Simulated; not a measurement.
# Phonon-limited resistivity of CoAg in the L10 ordering

Wanted: the electron–phonon coupling λ, α²F(ω) and the phonon-limited resistivity of CoAg in the L10 ordering, on meshes from cheap to dear.

Method: DFT PBEsol, scalar-relativistic, plane waves, PAW, in the first sound run; inputs show where later runs differ.

The structure was built from a prototype and need not be the compound's stable phase.

**1. The structure**

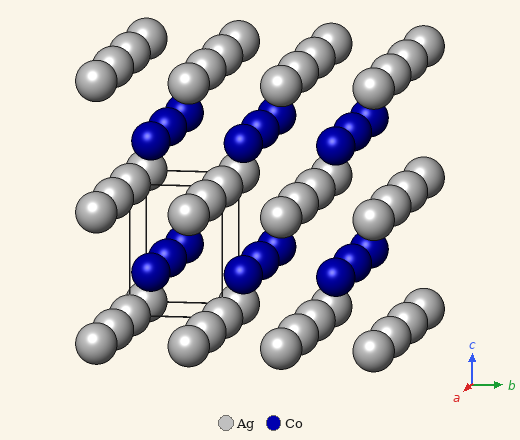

The cell as given, slightly off an axis (silver light grey, cobalt blue). 3×3×2 cells are drawn. Some periodic images of atoms are drawn too.

**2. Relaxing cell and atoms**

Lattice constant and positions set the bands and the force constants, so the cell is relaxed first.

input.yaml reads:

```yaml
crystal:
  lattice:
    - [2.71206, 0.0, 0.0]
    - [0.0, 2.71206, 0.0]
    - [0.0, 0.0, 3.83547]
  atoms:
    - { symbol: Ag, position: [0.0, 0.0, 0.0] }
    - { symbol: Co, position: [0.5, 0.5, 0.5], spin: 1.85 }
kpoints:
  mp_grid: { grid: [10, 10, 8] }
hamiltonian:
  xc: pbesol
scf:
  occupations: { method: gaussian, width: 0.1 }
output:
  forces: true
  stress: true
  eigenvalues: true
  populations: true
magnetization:
  spin_polarized: true
relax:
  adjacent_minimum: "off"
  f_tol: 0.005
  max_steps: 80
  cell: { stress_tol: 0.05 }
```

Run with:

```bash
$ dft run input.yaml --threads 4 --pin off --max-ram 8192MiB --backend cpu --events-out ev --progress --plain --runs-dir out
```

Numbers of over 12 decimals in the logs are rounded to 6 here.

What it wrote:

```text
Engine: dft, aarch64-unknown-linux-gnu
Pseudopotentials: kind: paw
Pseudopotential: Ag, paw, valence charge 19, recommended cutoff 420 eV (normal), Ag.paw
Pseudopotential: Co, paw, valence charge 17, recommended cutoff 420 eV (normal), Co.paw
Functional definition: PBEsol
  exchange = pbesol_x
  correlation = pbesol_c
Crystal: 2 atoms, lattice volume = 28.211 Å³
Basis set: ecut = 420 eV, 569 PW (Γ), exchange–correlation on 40×40×54 points (8 copies of the dense FFT grid, shifted against one another)
Bands: 23, of which v1, the nominal top of the filled ones, is band 18 counted from 1 (17 counted from 0)
Symmetry: 16 space group operations
Space group: P4/mmm (ITA 123), of the structure as read, at distance tolerance 3.0e-5 Å
Magnetic group: BNS 123.339 (UNI 999), of the structure as read, at distance tolerance 3.0e-5 Å
k-points: 105 of 800
Non-local potential: Ag, projectors of the file, l = 0: 3, l = 1: 2, l = 2: 2, l = 3: 1
Non-local potential: Co, projectors of the file, l = 0: 3, l = 1: 2, l = 2: 3, l = 3: 1
PAW form: soft (Blöchl's): semilocal exchange-correlation on the pseudo side does not see the compensation charge
PAW frozen core: Ag, regenerated for the run's functional, and the local potential with it (the file was generated under x = pbe(κ = 0.804, μ = 0.219515), c = pbe(β = 0.066725))
PAW frozen core: Co, regenerated for the run's functional, and the local potential with it (the file was generated under x = pbe(κ = 0.804, μ = 0.219515), c = pbe(β = 0.066725))
PAW one-centre angular grid: Ag, 590 points (default); XC on 64 Gauss nodes
PAW one-centre angular grid: Co, 590 points (default); XC on 64 Gauss nodes
Initial density: superposition of atomic densities (chi_scale 0.1, normalization cell)
Starting moments: Σ|m| = 1.85 μB on 1 of 2 sites
Initial wavefunctions: pseudopotential atomic-orbital guess
Functional: x = pbesol(κ = 0.804, μ = 0.123457), c = pbesol(β = 0.046)
SCF iter   1: F=—  HF=-12614.253747 eV  |F-HF|=—  |Δ(HF+E_count)|=         —  Δρ=7.01e-2 (↑5.99e-2 ↓7.01e-2)  dr2=6.14e0  dr2_m=7.70e-2  M=1.838 μB ∫|m|=1.946 μB  β_m=0.30  ethr=3.10e-3  ⟨swp⟩=4.8  Hψ=17780  notcnv=0
Mixer restart at iter 1: flushing history
preconditioner: auto → Kerker (q_TF=auto, 2.841 Å⁻¹)  [metal: Δε(μ)=0.002 eV  Ē_g=9.132 eV  σ=0.100 eV  W_gap=0.01  n_scr=14 (ndim 8)  ℏωp=31.3 eV  f_vac=0.000  D(μ)=2.62/eV (n_scr^D=36)]
spin=Collinear: Kerker preconditioning applied to the charge; magnetization (m = ρ↑ − ρ↓) channel mixes plain (no charge-response kernel on spin).
SCF iter   2: F=—  HF=-12614.088843 eV  |F-HF|=—  |Δ(HF+E_count)|=   1.65e-1  Δρ=3.57e-2 (↑2.95e-2 ↓3.57e-2)  dr2=1.78e0  dr2_m=3.34e-2  M=1.784 μB ∫|m|=1.929 μB  β_m=0.44  ethr=3.10e-3  ⟨swp⟩=2.3  Hψ=9135  notcnv=0  defer=80
SCF iter   3: F=—  HF=-12614.231091 eV  |F-HF|=—  |Δ(HF+E_count)|=   1.42e-1  Δρ=1.38e-2 (↑1.27e-2 ↓1.38e-2)  dr2=3.27e-1  dr2_m=2.95e-3  M=1.703 μB ∫|m|=1.902 μB  β_m=0.72  ethr=3.10e-3  ⟨swp⟩=2.1  Hψ=7717  notcnv=0  defer=82
SCF iter   4: F=—  HF=-12614.274612 eV  |F-HF|=—  |Δ(HF+E_count)|=   4.35e-2  Δρ=1.49e-2 (↑1.49e-2 ↓1.18e-2)  dr2=7.84e-2  dr2_m=1.17e-3  M=1.664 μB ∫|m|=1.895 μB  β_m=0.64  ethr=9.07e-4  ⟨swp⟩=2.9  Hψ=8511  notcnv=0  defer=69
SCF iter   5: F=—  HF=-12614.242657 eV  |F-HF|=—  |Δ(HF+E_count)|=         —  Δρ=3.57e-3 (↑3.57e-3 ↓3.54e-3)  dr2=9.25e-3  dr2_m=1.83e-4  M=1.656 μB ∫|m|=1.894 μB  β_m=0.64  ethr=2.18e-4  ⟨swp⟩=2.1  Hψ=8594  notcnv=0  defer=72
Mixer restart at iter 5: flushing history
SCF iter   6: F=—  HF=-12614.250455 eV  |F-HF|=—  |Δ(HF+E_count)|=   7.80e-3  Δρ=5.45e-3 (↑2.03e-3 ↓5.45e-3)  dr2=8.11e-3  dr2_m=1.04e-3  M=1.680 μB ∫|m|=1.916 μB  β_m=0.82  ethr=2.57e-5  ⟨swp⟩=2.6  Hψ=8409  notcnv=0  defer=72
SCF iter   7: F=—  HF=-12614.256812 eV  |F-HF|=—  |Δ(HF+E_count)|=   6.36e-3  Δρ=2.40e-3 (↑2.40e-3 ↓1.82e-3)  dr2=3.60e-4  dr2_m=9.19e-4  M=1.693 μB ∫|m|=1.929 μB  β_m=0.91  ethr=2.25e-5  ⟨swp⟩=2.0  Hψ=9478  notcnv=0  defer=72
SCF iter   8: F=—  HF=-12614.256950 eV  |F-HF|=—  |Δ(HF+E_count)|=   1.37e-4  Δρ=4.30e-3 (↑1.87e-3 ↓4.30e-3)  dr2=7.10e-3  dr2_m=4.30e-4  M=1.704 μB ∫|m|=1.941 μB  β_m=0.91  ethr=1.00e-6  ⟨swp⟩=2.1  Hψ=9265  notcnv=0  defer=72
SCF iter   9: F=—  HF=-12614.256165 eV  |F-HF|=—  |Δ(HF+E_count)|=   7.85e-4  Δρ=1.05e-3 (↑4.69e-4 ↓1.05e-3)  dr2=3.70e-4  dr2_m=3.52e-5  M=1.698 μB ∫|m|=1.935 μB  β_m=0.82  ethr=1.00e-6  ⟨swp⟩=2.2  Hψ=9155  notcnv=0  defer=72
SCF iter  10: F=—  HF=-12614.256157 eV  |F-HF|=—  |Δ(HF+E_count)|=   7.50e-6  Δρ=1.57e-4 (↑1.49e-4 ↓1.57e-4)  dr2=1.23e-5  dr2_m=3.78e-7  M=1.698 μB ∫|m|=1.935 μB  β_m=0.91  ethr=1.00e-6  ⟨swp⟩=2.1  Hψ=9453  notcnv=0  defer=71
SCF iter  11: F=—  HF=-12614.256154 eV  |F-HF|=—  |Δ(HF+E_count)|=   2.90e-6  Δρ=3.86e-5 (↑2.91e-5 ↓3.86e-5)  dr2=3.98e-7  dr2_m=2.28e-7  M=1.699 μB ∫|m|=1.936 μB  β_m=0.96  ethr=3.41e-8  ⟨swp⟩=2.2  Hψ=7102  notcnv=0  defer=71
SCF iter  12: F=—  HF=-12614.256155 eV  |F-HF|=—  |Δ(HF+E_count)|=   3.30e-8  Δρ=1.94e-5 (↑4.72e-6 ↓1.94e-5)  dr2=9.68e-8  dr2_m=2.44e-8  M=1.699 μB ∫|m|=1.936 μB  β_m=0.98  ethr=1.11e-9  ⟨swp⟩=2.2  Hψ=7371  notcnv=0  defer=71
SCF iter  13: F=—  HF=-12614.256154 eV  |F-HF|=—  |Δ(HF+E_count)|=   7.92e-9  Δρ=6.29e-6 (↑1.79e-6 ↓6.29e-6)  dr2=1.34e-8  dr2_m=2.57e-9  M=1.699 μB ∫|m|=1.936 μB  β_m=0.99  ethr=2.69e-10  ⟨swp⟩=2.4  Hψ=6517  notcnv=0  defer=71
SCF iter  14: F=-12614.256154 eV  HF=-12614.256154 eV  |F-HF|=1.96e-9  |Δ(HF+E_count)|=  1.07e-10  Δρ=2.82e-6 (↑7.82e-7 ↓2.82e-6)  dr2=2.47e-9  dr2_m=3.16e-10  M=1.699 μB ∫|m|=1.936 μB  ethr=3.72e-11  ⟨swp⟩=3.6  Hψ=15439  notcnv=0
SCF 1 converged in 14 iterations: F = -12614.256154 eV  dr2 = 2.47e-9
  greatest PAW one-centre occupation: 1.002 electrons in one spin orbital (limit 2), on the Co atom at site 1 (counted from 0), in its partial waves of l = 1
relax step   1: F+E_penalty+E_count = -12614.25615450 eV  Δ(F+E_penalty+E_count) = +0.000e0 eV  max|allowed force component| = 6.311e-30 eV/Å  Δτ_max = 0.0000 Å  P = -5.029 GPa  Ω = 28.211 Å³  (14 SCF iters, dr2 threshold 1.00e-7 eV, accepted)
Crystal: 2 atoms, lattice volume = 27.143 Å³
Basis set: ecut = 420 eV, 521 PW (Γ), exchange–correlation on 40×40×54 points (8 copies of the dense FFT grid, shifted against one another)
Initial density: handed on by an earlier stage of this run
Starting moments: Σ|m| = 1.85 μB on 1 of 2 sites; this step starts from the density that it was given
Initial wavefunctions: those handed on with the density
iter 1 solved again at ethr=4.57e-5 eV; its pass at ethr=3.10e-3 eV (dr2=1.65e-2 eV) is discarded
[...]
SCF 3 converged in 8 iterations: F = -12614.284105 eV  dr2 = 3.17e-8
relax step   3: F+E_penalty+E_count = -12614.28410486 eV  Δ(F+E_penalty+E_count) = -2.590e-3 eV  max|allowed force component| = 2.564e-29 eV/Å  Δτ_max = 0.0000 Å  P = +0.709 GPa  Ω = 27.174 Å³  energy of the carried Pulay correction = +6.262e-4 eV  (8 SCF iters, dr2 threshold 2.00e-7 eV, accepted)
[...]
relax step   4: F+E_penalty+E_count = -12614.28575865 eV  Δ(F+E_penalty+E_count) = -1.654e-3 eV  max|allowed force component| = 6.212e-30 eV/Å  Δτ_max = 0.0000 Å  P = +0.062 GPa  Ω = 27.340 Å³  energy of the carried Pulay correction = +5.244e-4 eV  (8 SCF iters, dr2 threshold 2.00e-7 eV, accepted)
[...]
relax step   5: F+E_penalty+E_count = -12614.28577284 eV  Δ(F+E_penalty+E_count) = -1.418e-5 eV  max|allowed force component| = 6.311e-30 eV/Å  Δτ_max = 0.0000 Å  P = +0.006 GPa  Ω = 27.357 Å³  energy of the carried Pulay correction = +5.137e-4 eV  (8 SCF iters, dr2 threshold 6.97e-8 eV, accepted)
Basis set: ecut = 420 eV, 529 PW (Γ), exchange–correlation on 36×36×54 points (8 copies of the dense FFT grid, shifted against one another)
Initial wavefunctions: pseudopotential atomic-orbital guess (no wavefunctions were taken with the density)
iter 1 solved again at ethr=1.29e-8 eV; its pass at ethr=3.10e-3 eV (dr2=4.66e-6 eV) is discarded
SCF iter   1: F=—  HF=-12614.285359 eV  |F-HF|=—  |Δ(HF+E_count)|=         —  Δρ=1.92e-4 (↑1.92e-4 ↓1.80e-4)  dr2=2.02e-6  dr2_m=1.58e-7  M=1.713 μB ∫|m|=1.924 μB  β_m=0.65  ethr=1.29e-8  ⟨swp⟩=3.4  Hψ=32770  notcnv=0
preconditioner: auto → none  [metal: Δε(μ)=0.003 eV  Ē_g=10.222 eV  σ=0.100 eV  W_gap=0.02  n_scr=6 (ndim 8)  ℏωp=31.7 eV  f_vac=0.000  D(μ)=2.02/eV (n_scr^D=20)]
SCF iter   2: F=—  HF=-12614.285378 eV  |F-HF|=—  |Δ(HF+E_count)|=   1.84e-5  Δρ=6.70e-5 (↑6.70e-5 ↓6.04e-5)  dr2=3.61e-7  dr2_m=6.01e-8  M=1.713 μB ∫|m|=1.924 μB  β_m=0.57  ethr=5.60e-9  ⟨swp⟩=2.9  Hψ=8522  notcnv=0
SCF iter   3: F=—  HF=-12614.285380 eV  |F-HF|=—  |Δ(HF+E_count)|=   2.63e-6  Δρ=3.19e-5 (↑3.19e-5 ↓2.87e-5)  dr2=2.21e-7  dr2_m=1.52e-8  M=1.713 μB ∫|m|=1.924 μB  β_m=0.50  ethr=1.00e-9  ⟨swp⟩=2.0  Hψ=8429  notcnv=0
SCF iter   4: F=—  HF=-12614.285381 eV  |F-HF|=—  |Δ(HF+E_count)|=   3.11e-7  Δρ=8.77e-6 (↑6.20e-6 ↓8.77e-6)  dr2=5.94e-9  dr2_m=6.06e-9  M=1.713 μB ∫|m|=1.924 μB  β_m=0.64  ethr=6.15e-10  ⟨swp⟩=2.0  Hψ=8240  notcnv=0
SCF iter   5: F=—  HF=-12614.285381 eV  |F-HF|=—  |Δ(HF+E_count)|=   2.77e-8  Δρ=5.83e-6 (↑3.68e-6 ↓5.83e-6)  dr2=2.03e-8  dr2_m=8.45e-10  M=1.713 μB ∫|m|=1.924 μB  β_m=0.64  ethr=1.65e-11  ⟨swp⟩=2.0  Hψ=8674  notcnv=0
SCF iter   6: F=—  HF=-12614.285381 eV  |F-HF|=—  |Δ(HF+E_count)|=   2.22e-9  Δρ=1.49e-6 (↑1.13e-6 ↓1.49e-6)  dr2=3.05e-10  dr2_m=3.26e-10  M=1.713 μB ∫|m|=1.924 μB  β_m=0.68  ethr=1.65e-11  ⟨swp⟩=2.0  Hψ=7630  notcnv=0
SCF iter   7: F=—  HF=-12614.285370 eV  |F-HF|=—  |Δ(HF+E_count)|=   1.10e-5  Δρ=6.03e-7 (↑6.03e-7 ↓4.31e-7)  dr2=2.44e-11  dr2_m=5.40e-11  M=1.713 μB ∫|m|=1.924 μB  β_m=0.81  ethr=1.00e-12  ⟨swp⟩=2.0  Hψ=8215  notcnv=0
SCF iter   8: F=—  HF=-12614.285370 eV  |F-HF|=—  |Δ(HF+E_count)|=  1.13e-10  Δρ=3.04e-7 (↑6.99e-8 ↓3.04e-7)  dr2=1.71e-11  dr2_m=6.93e-12  M=1.713 μB ∫|m|=1.924 μB  β_m=0.90  ethr=1.00e-12  ⟨swp⟩=1.0  Hψ=4831  notcnv=0
SCF iter   9: F=—  HF=-12614.285370 eV  |F-HF|=—  |Δ(HF+E_count)|=  2.18e-11  Δρ=2.14e-7 (↑3.84e-8 ↓2.14e-7)  dr2=8.85e-12  dr2_m=2.97e-12  M=1.713 μB ∫|m|=1.924 μB  β_m=0.95  ethr=1.00e-12  ⟨swp⟩=1.0  Hψ=4831  notcnv=0
SCF iter  10: F=—  HF=-12614.285370 eV  |F-HF|=—  |Δ(HF+E_count)|=  3.64e-12  Δρ=7.80e-8 (↑2.96e-8 ↓7.80e-8)  dr2=2.00e-12  dr2_m=1.93e-13  M=1.713 μB ∫|m|=1.924 μB  β_m=0.91  ethr=1.00e-12  ⟨swp⟩=1.3  Hψ=4914  notcnv=0
SCF iter  11: F=-12614.285370 eV  HF=-12614.285370 eV  |F-HF|=1.82e-12  |Δ(HF+E_count)|=  1.82e-12  Δρ=8.16e-8 (↑1.70e-8 ↓8.16e-8)  dr2=1.94e-12  dr2_m=3.15e-13  M=1.713 μB ∫|m|=1.924 μB  ethr=1.00e-12  ⟨swp⟩=3.1  Hψ=17371  notcnv=0
SCF 6 converged in 11 iterations: F = -12614.285370 eV  dr2 = 1.94e-12
relax step   6: F+E_penalty+E_count = -12614.28536961 eV  Δ(F+E_penalty+E_count) = +4.032e-4 eV  max|allowed force component| = 6.311e-30 eV/Å  Δτ_max = 0.0000 Å  P = +0.019 GPa  Ω = 27.357 Å³  stress off target by 4.60e-2 GPa  SCF on the basis re-selected at this cell (its energy is not comparable with the rows above)  (11 SCF iters)
basis re-selected at this cell: Δ(F+E_penalty+E_count) = +4.032e-4 eV, ΔP = +0.012 GPa vs the last step (what re-selecting the basis moved, of the pressure what is left beyond the Pulay correction that the steps carried, after the strain that the cell walked since its last selection, with what the two solves' SCF thresholds leave and, on support functions, any second-order correction that the steps lacked; it is no measure of the basis error at this ecutwfc). The dense FFT grid was sized anew with the basis: this SCF ran on 18×18×27 points, the steps before it on 20×20×27, so part of this shift can come from that change (see relax.cell in the input reference). [rest of the remark cut]
SCF converged after 11 iterations
Magnetization: 1.7130 μB (18.8565 up, 17.1435 down)
Absolute magnetization: 1.9267 μB (∫|ρ↑−ρ↓|, with the PAW one-centre terms)
Spin contamination: 0.0573 ħ² per cell (⟨S²⟩ above its minimum at these occupations)
Per-site moments (μB) at R_I (Å): [(0.020494, 1.086220), (1.768668, 1.086220)]
Free energy (F): -12614.285370 eV
Harris-Foulkes:  -12614.285370 eV  (|F-HF|=1.82e-12)
Internal energy: -12614.275291 eV  (E = F + TS)
E sigma→0 (E₀):  -12614.280331 eV
Entropy (-TS):   -0.010078 eV (-5.039 meV/atom)
Fermi energy:    18.384902 eV
--- Per-component energies (eV) ---
  E_band       = -469.340661
  E_kinetic    = 978.609813
  E_local      = -5016.396530  (includes V_loc(G=0)·N_el)
  E_nonlocal   = 542.027252
  E_hartree    = 2182.167592
  E_xc         = -340.766972
  E_vxc        = -438.012261  (∫ρ·V_xc dr)
  E_paw        = -5318.224413  (= ΣΔE_a)
  E_vpaw       = -899.904521  (= ΣTr[D̂ρ^β])
  E_aug_tail   = 0.000339  (compensation charges beyond the density's cutoff)
  E_ewald      = -5642.203532
  E_core_change = 0.511158  (= ΣΔE_core)
  E_smearing   = -0.010078  (= −TS)
  E_closure    = -0.000000  (closes the sum)
  Σ components = -12614.285370   (vs F -12614.285370, Δ=0.00e0)
--- Forces (eV/Å), atoms counted from 1 ---
  atom   1  Ag     0.00000000     0.00000000     0.00000000
  atom   2  Co    -0.00000000     0.00000000     0.00000000
  max |Σ_I F_I| component: 1.28e-29 eV/Å
--- Stress (GPa, compression-positive) ---
        0.005052       0.000000       0.000000
        0.000000       0.005052       0.000000
        0.000000       0.000000       0.045970
  P = ⅓ Tr σ = 0.0187 GPa (0.187 kbar)
--- Band table (eV; the first three rows and the last of 210) ---
  k-point 0 ↑: bands = [... 14 lower, 15.2909, 16.1032, 16.9200, 17.0307, 17.0307, 19.2959, 25.4331, 31.2624, ... 1 higher]
  k-point 1 ↑: bands = [... 14 lower, 15.2608, 16.0191, 16.9111, 16.9578, 16.9578, 18.4735, 26.5304, 31.5466, ... 1 higher]
  k-point 2 ↑: bands = [... 14 lower, 15.1873, 15.6760, 16.7779, 16.7779, 16.8893, 17.0502, 28.8812, 32.3624, ... 1 higher]
  k-point 104 ↓: bands = [... 14 lower, 16.7790, 16.7790, 18.1775, 19.3139, 25.2660, 25.2660, 25.3599, 25.3599, ... 1 higher]
--- Relaxed structure (5 steps of the walk, 5 accepted, 1 SCFs on fresh bases) ---
  F+E_penalty+E_count = -12614.28536961 eV   max|allowed force component| = 6.311e-30 eV/Å   (the final SCF, on the basis selected at the relaxed cell)
  cell:  # Å, volume = 27.3573 Å³
    - [2.633260, 0, 0.0]
    - [0, 2.633260, 0.0]
    - [0.0, 0.0, 3.945346]
  atoms:
    - { symbol: Ag, position: [0, 0, 0.0] }
    - { symbol: Co, position: [0.5, 0.5, 0.5] }
--- Löwdin populations: 2 sites ---
  site symbol       q [e]    m [muB]
     0     Ag     18.7858     0.0374
     1     Co     16.8094     1.7592
  spilling = 0.011246 (of n_electrons = 36.000000)
```

Wall time 14 s (4 threads of Arm Neoverse V2, shared host); peak memory 0.42 GiB.

The steps of the relaxation:

```csv
step,energy less that of the first step (eV),largest force component (eV/Å),pressure (GPa),volume (Å³)
1,0.0000,0.0000,-5.03,28.21
2,-0.0254,0.0000,0.72,27.14
3,-0.0280,0.0000,0.71,27.17
4,-0.0296,0.0000,0.06,27.34
5,-0.0296,0.0000,0.01,27.36
6*,-0.0292,0.0000,0.02,27.36
```

Relaxation steps marked * repeat the geometry before them on a plane-wave basis chosen anew for their cell, so energy and pressure can jump there.

Forces are held to the 16 operations that the run works with; a distortion that breaks them can't arise in this run.

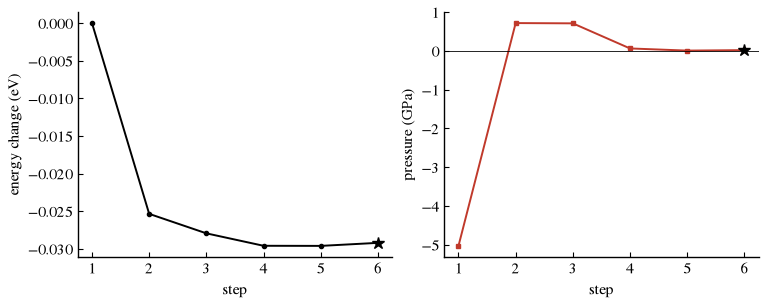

Energy and pressure along the relaxation. Stars mark steps on a basis chosen anew.

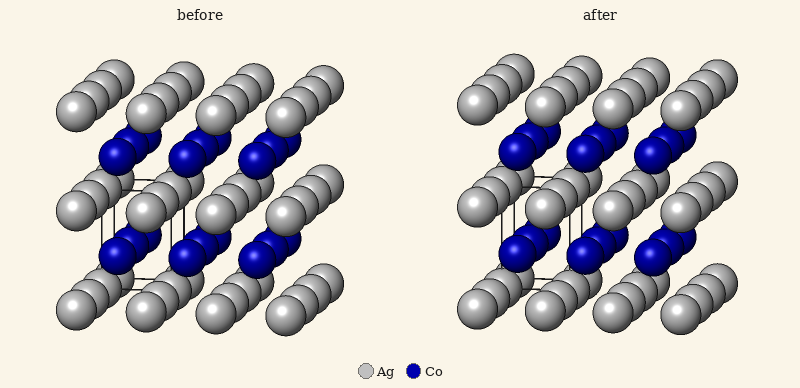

Before and after, at one scale.

```csv
"conventional cell, symmetrised",before,after,change
a (Å),2.712,2.633,-2.9 %
b (Å),2.712,2.633,-2.9 %
c (Å),3.835,3.945,+2.9 %
volume (Å³/atom),14.11,13.68,-3.0 %
```

Final coordinates:

```
Ag Co
1.0
     2.63326    0.00000    0.00000
     0.00000    2.63326    0.00000
     0.00000    0.00000    3.94535
Ag Co
1 1
Direct
  0.00000 0.00000 0.00000
  0.50000 0.50000 0.50000
```

This step gave:

* magnetization: 1.713 μB
* absolute magnetization: 1.927 μB
* site moments: 0.02049, 1.769 μB
* pressure: 0.01869 GPa
* volume per atom: 13.68 Å³
* metallic on mesh: yes
* gap on the k-mesh: 0 eV

The largest force is now zero by symmetry and the largest stress component 0.046 GPa.

**3. Tight relaxation**

No force is left; the cell is relaxed once more with another smearing and tight thresholds.

input.yaml, the sections that differ from step 2:

```yaml
crystal:
  lattice:
    - [2.6332604599, 0.0, 0.0]
    - [0.0, 2.6332604599, 0.0]
    - [0.0, 0.0, 3.9453464375]
  atoms:
    - { symbol: Ag, position: [0.0, 0.0, 0.0] }
    - { symbol: Co, position: [0.5, 0.5, 0.5], spin: 1.95 }
kpoints:
  mp_grid: { grid: [12, 12, 8] }
scf:
  occupations: { method: gaussian, width: 0.15 }
relax:
  adjacent_minimum: "off"
  f_tol: 0.001
  max_steps: 60
  cell: { stress_tol: 0.01 }
# hamiltonian, output, magnetization: as in step 2
```

What it wrote:

```text
[the first part of the log is left out]
  E_ewald      = -5639.684362
  E_core_change = 0.511158  (= ΣΔE_core)
  E_smearing   = -0.025423  (= −TS)
  E_closure    = -0.000000  (closes the sum)
  Σ components = -12614.290082   (vs F -12614.290082, Δ=0.00e0)
[...]
--- Stress (GPa, compression-positive) ---
       -0.003881       0.000000       0.000000
        0.000000      -0.003881       0.000000
        0.000000       0.000000      -0.009161
  P = ⅓ Tr σ = -0.0056 GPa (-0.056 kbar)
--- Band table (eV; the first three rows and the last of 280) ---
[...]
--- Relaxed structure (4 steps of the walk, 4 accepted, 1 SCFs on fresh bases) ---
[...]
cell:  # Å, volume = 27.3953 Å³
    - [2.637957, 0.0, 0.0]
    - [0, 2.637957, 0.0]
    - [0.0, 0.0, 3.936776]
  atoms:
    - { symbol: Ag, position: [0, 0.0, 0.0] }
    - { symbol: Co, position: [0.5, 0.5, 0.500000] }
--- Löwdin populations: 2 sites ---
  site symbol       q [e]    m [muB]
     0     Ag     18.7896     0.0449
     1     Co     16.8043     1.7819
  spilling = 0.011279 (of n_electrons = 36.000000)
```

The job ended after 14 s (4 threads; peak memory 0.45 GiB).

The steps of the relaxation:

```csv
step,energy less that of the first step (eV),largest force component (eV/Å),pressure (GPa),volume (Å³)
1,0.0000,0.0000,0.27,27.36
2,-0.0001,0.0000,-0.02,27.40
3,-0.0001,0.0000,-0.06,27.41
4,-0.0001,0.0000,-0.01,27.40
5,-0.0001,0.0000,-0.01,27.40
```

The log counts 1 steps on a newly chosen plane-wave basis, not all of them marked here; energy and pressure can jump at such steps.

```csv
"conventional cell, symmetrised",before,after,change
a (Å),2.633,2.638,+0.2 %
b (Å),2.633,2.638,+0.2 %
c (Å),3.945,3.937,-0.2 %
volume (Å³/atom),13.68,13.70,+0.1 %
```

The relaxed structure:

```
Ag Co
1.0
     2.63796    0.00000    0.00000
     0.00000    2.63796    0.00000
     0.00000    0.00000    3.93678
Ag Co
1 1
Cartesian
  0.0000 0.0000 0.0000
  1.3190 1.3190 1.9684
```

This step gave:

```yaml
magnetization: 1.746 μB
absolute_magnetization: 1.946 μB
site_moments: 0.02581, 1.791 μB
pressure: -0.005641 GPa
volume_per_atom: 13.70 Å³
```

The largest force is now zero by symmetry and the largest stress component 0.0092 GPa, small enough for phonons.

(Part 1 of 4 ends here.)

[Logs are printed without paths, hosts, clocks, repeated set-up lines and the standing remarks that a program may print on its own settings, such as how far it seeks lower states.]

[Hosts, paths, dates, database ids (printed as entryN), source tags and the programs' standing remarks are cut or masked in the printed files.]
